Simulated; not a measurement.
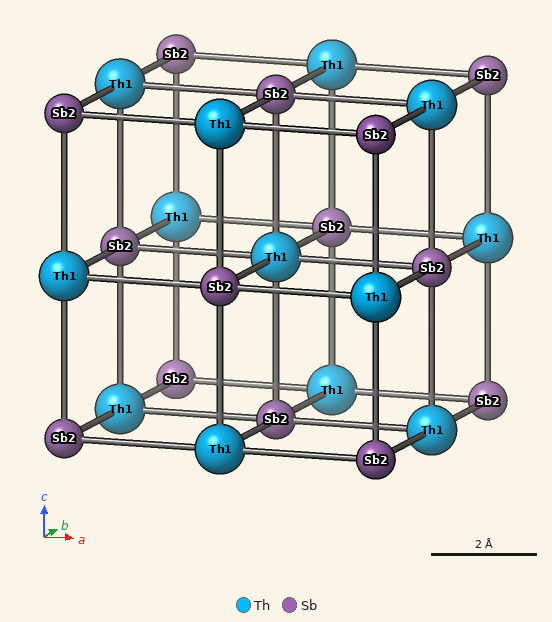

*The input geometry (ball-and-stick view of the cell 4 times as large as that of the calculation, set on its symmetry axes, seen slightly off an axis; atoms are numbered from 1 in the order of the input).*

## Run report: ThSb, single-point calculation

System: ThSb (Fm-3m, 2 atoms in the cell).
Method: DFT PBE, scalar-relativistic, plane waves, PAW, no spin polarisation.

Figures and captions count atoms from 1; the log counts them from 0 in places.

### The program's output
```
Engine: dft, x86_64-unknown-linux-gnu
Pseudopotentials: kind: paw
Pseudopotential: Th, paw, valence charge 12, recommended cutoff 420 eV (normal), Th.paw
Pseudopotential: Sb, paw, valence charge 15, recommended cutoff 420 eV (normal), Sb.paw
Functional definition: PBE
  parameter kappa = 0.804
  parameter beta = 0.06672455060314922
  exchange = pbe_x(kappa = kappa, mu = beta*pi^2/3)
  correlation = pbe_c(beta = beta)
Crystal: 2 atoms, lattice volume = 63.679 Å³
Basis set: ecut = 420 eV, 1243 PW (Γ), exchange–correlation on 60×60×60 points (8 copies of the dense FFT grid, shifted against one another)
Bands: 18, of which v1, the nominal top of the filled ones, is band 14 counted from 1 (13 counted from 0)
Symmetry: 48 space group operations
Space group: Fm-3m (ITA 225), of the structure as read, at distance tolerance 4.0e-5 Å
k-points: 47 of 1000
Non-local potential: Th, projectors of the file, l = 0: 3, l = 1: 2, l = 2: 2, l = 3: 3
Non-local potential: Sb, projectors of the file, l = 0: 2, l = 1: 2, l = 2: 2, l = 3: 2
PAW form: soft (Blöchl's): semilocal exchange-correlation on the pseudo side does not see the compensation charge
PAW one-centre angular grid: Th, 590 points (default); XC on 64 Gauss nodes
PAW one-centre angular grid: Sb, 590 points (default); XC on 64 Gauss nodes
Initial density: superposition of atomic densities (neutral atoms: chi_scale 0, normalization atom), corrected by the library's trained network
Initial wavefunctions: pseudopotential atomic-orbital guess
Functional: x = pbe(κ = 0.804, μ = 0.2195149727645171), c = pbe(β = 0.06672455060314922)
SCF iter   1: F=—  HF=-19719.967994 eV  |F-HF|=—  |Δ(HF+E_count)|=         —  Δρ=1.05e-3  dr2=5.29e-4  ethr=1.77e-3  ⟨swp⟩=5.6  Hψ=3762  notcnv=0
preconditioner: auto → none  [insulator: Δε(μ)=0.067 eV  Ē_g=5.149 eV  σ=0.050 eV  W_gap=0.53  n_scr=14 (ndim 8)  ℏωp=14.0 eV  f_vac=0.000  D(μ)=1.32/eV (n_scr^D=8)  ε∞_Penn≈8.3]
SCF iter   2: F=—  HF=-19719.966962 eV  |F-HF|=—  |Δ(HF+E_count)|=   1.03e-3  Δρ=6.12e-4  dr2=2.17e-4  ethr=1.96e-6  ⟨swp⟩=2.3  Hψ=2037  notcnv=0  defer=7
SCF iter   3: F=—  HF=-19719.966924 eV  |F-HF|=—  |Δ(HF+E_count)|=   3.81e-5  Δρ=3.37e-4  dr2=2.54e-5  ethr=8.04e-7  ⟨swp⟩=3.0  Hψ=1494  notcnv=0  defer=7
SCF iter   4: F=—  HF=-19719.966964 eV  |F-HF|=—  |Δ(HF+E_count)|=   4.06e-5  Δρ=1.49e-4  dr2=9.39e-6  ethr=9.41e-8  ⟨swp⟩=2.0  Hψ=1427  notcnv=0  defer=7
SCF iter   5: F=—  HF=-19719.966959 eV  |F-HF|=—  |Δ(HF+E_count)|=   4.90e-6  Δρ=6.36e-5  dr2=1.82e-6  ethr=3.48e-8  ⟨swp⟩=2.4  Hψ=1427  notcnv=0  defer=7
SCF iter   6: F=-19719.966958 eV  HF=-19719.966958 eV  |F-HF|=7.08e-8  |Δ(HF+E_count)|=   9.99e-7  Δρ=1.38e-5  dr2=6.73e-8  ethr=3.70e-10  ⟨swp⟩=4.9  Hψ=4098  notcnv=0
the search or the solves at the SCF's close seem to have found levels that the self-consistency loop had missed (the run counts 1). By its estimate they hold under 1e-12 electrons; where the run keeps them, the occupations were computed again with them
SCF 1 converged in 6 iterations: F = -19719.966958 eV  dr2 = 6.73e-8
  greatest PAW one-centre occupation: 0.995 electrons in one spin orbital (limit 2), on the Sb atom at site 1 (counted from 0), in its partial waves of l = 2
SCF converged after 6 iterations
Free energy (F): -19719.966958 eV
Harris-Foulkes:  -19719.966958 eV  (|F-HF|=7.08e-8)
Internal energy: -19719.965311 eV  (E = F + TS)
E sigma→0 (E₀):  -19719.966135 eV
Entropy (-TS):   -0.001647 eV (-0.823 meV/atom)
Fermi energy:    12.890018 eV
--- Per-component energies (eV) ---
  E_band       = -164.232651
  E_kinetic    = 432.742636
  E_local      = -2008.892224  (includes V_loc(G=0)·N_el)
  E_nonlocal   = 522.966106
  E_hartree    = 853.821989
  E_xc         = -527.090216
  E_vxc        = -273.683545  (∫ρ·V_xc dr)
  E_paw        = -16626.371883  (= ΣΔE_a)
  E_vpaw       = -544.996729  (= ΣTr[D̂ρ^β])
  E_aug_tail   = -0.000002  (compensation charges beyond the density's cutoff)
  E_ewald      = -2367.141718
  E_smearing   = -0.001647  (= −TS)
  E_closure    = -0.000000  (closes the sum)
  Σ components = -19719.966958   (vs F -19719.966958, Δ=0.00e0)
--- Forces (eV/Å), atoms counted from 1 ---
  atom   1  Th     0.00000000    -0.00000000     0.00000000
  atom   2  Sb    -0.00000000     0.00000000     0.00000000
  max |Σ_I F_I| component: 1.51e-29 eV/Å
--- Stress (GPa, compression-positive) ---
        1.185685       0.000000       0.000000
       -0.000000       1.185685      -0.000000
        0.000000      -0.000000       1.185685
  P = ⅓ Tr σ = 1.1857 GPa (11.857 kbar)
--- Band table (eV; the first three rows and the last of 47) ---
  k-point 0: bands = ["-27.3597", "-15.7695", "-15.7695", "-15.7249", "-15.7249", "-15.7249", "-5.1688", "-5.1688", "-5.1688", "2.4344", "11.6740", "11.6740", "11.6740", "12.8594", "12.8594", "12.8594", "13.7596", "13.7596"]
  k-point 1: bands = ["-27.3585", "-15.7700", "-15.7700", "-15.7248", "-15.7247", "-15.7247", "-5.2179", "-5.1691", "-5.1691", "2.5819", "11.1219", "11.3590", "11.3590", "12.8463", "12.9837", "12.9837", "13.9670", "13.9670"]
  k-point 2: bands = ["-27.3553", "-15.7711", "-15.7711", "-15.7247", "-15.7241", "-15.7241", "-5.3411", "-5.1697", "-5.1697", "2.9856", "10.0806", "10.7864", "10.7864", "12.8494", "13.2748", "13.2748", "14.2560", "14.2560"]
  k-point 46: bands = ["-27.3439", "-15.7712", "-15.7643", "-15.7243", "-15.7225", "-15.7203", "-5.4426", "-5.3790", "-5.3178", "3.5772", "9.7221", "10.4039", "10.4593", "12.9524", "13.6938", "14.2691", "14.3180", "14.4163"]
```

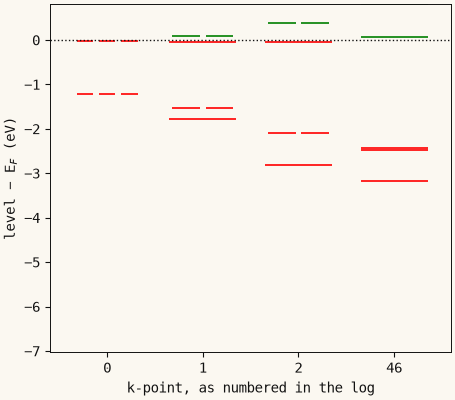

*Kohn–Sham levels near the Fermi level (dotted) at the few k-points that the log prints; levels within 0.02 eV of each other stand side by side.*

The system is metallic on the full mesh.

This output came from the following input.

### The input
```yaml
crystal:
  lattice:
    - [0.0, 3.1694933284, 3.1694933284]
    - [3.1694933284, 0.0, 3.1694933284]
    - [3.1694933284, 3.1694933284, 0.0]
  atoms:
    - { symbol: Th, position: [0.5, 0.5, 0.5] }
    - { symbol: Sb, position: [0.0, 0.0, 0.0] }
basis:
  ecutwfc: 420
  ecutrho_ratio: 4
kpoints:
  mp_grid: { grid: [10, 10, 10] }
hamiltonian:
  xc: pbe
scf:
  occupations: { method: gaussian, width: 0.05 }
output:
  forces: true
  stress: true
  eigenvalues: true
```

Launch command:
```bash
dft run input.yaml --threads 8 --pin off --max-ram 15360MiB --backend cpu --events-out ev --progress --plain --runs-dir out
```

### Results in brief

- outcome: converged
- space group (tolerance 0.01 Å): Fm-3m (225)
- electrons treated: 27
- free energy: −19719.9670 eV
- Fermi energy: 12.890 eV
- gap on the k-point mesh: none (metallic)
- pressure: 1.19 GPa
- largest force (length of the vector): under 0.001 eV/Å
- hardware: 8 threads of AMD EPYC (Zen 3), 32 GiB of memory available, shared host
- wall time: 0.63 s (CPU time 3.5 s)
- peak memory: 0.5 GiB

Spin–orbit coupling is left out, which matters for Th.
